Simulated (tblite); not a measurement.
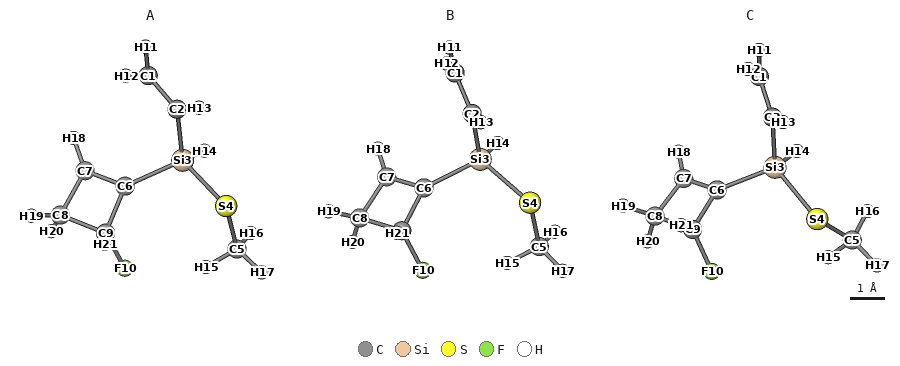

3 geometries from one relaxation of C$_{7}$H$_{11}$FSSi, in shuffled order. A ball-and-stick model, seen at a tilt.

All numbers below come from GFN2-xTB geometry optimisation, gas phase (tblite). 

### Order the frames from highest to lowest energy.

C, B, A. They are steps 0, 58, 189, at +12.6 kcal/mol, +0.73 kcal/mol relative to the last. Over 189 geometry steps the energy falls by 12.6 kcal/mol. The atom that moves furthest after the best rigid fit is H15 (0.99 Å). Largest moves by element: H 0.99 Å, F 0.92 Å, C 0.58 Å, S 0.49 Å, Si 0.34 Å. Among the contacts that change: C8–C9 1.490 → 1.546 Å, C8–H19 1.132 → 1.089 Å, C6–C9 1.476 → 1.519 Å, C7–C8 1.464 → 1.500 Å. Among the angles between lasting bonds that change: C2–Si3–H14 105.1° → 114.0°, C2–Si3–S4 111.6° → 104.5°, C8–C9–H21 109.6° → 116.2°. Among other motions, torsion angles change about Si3–S4 by about 30°, Si3–C6 by about 30°, C2–Si3 by about 25°.

Run time: the GFN2-xTB geometry optimisation behind this (21 atoms in its input) took 3.1 s of wall time on one thread of Intel Xeon at 2.7 GHz, with a peak memory of 0.18 GiB. The host was shared with other jobs, which can slow a run.
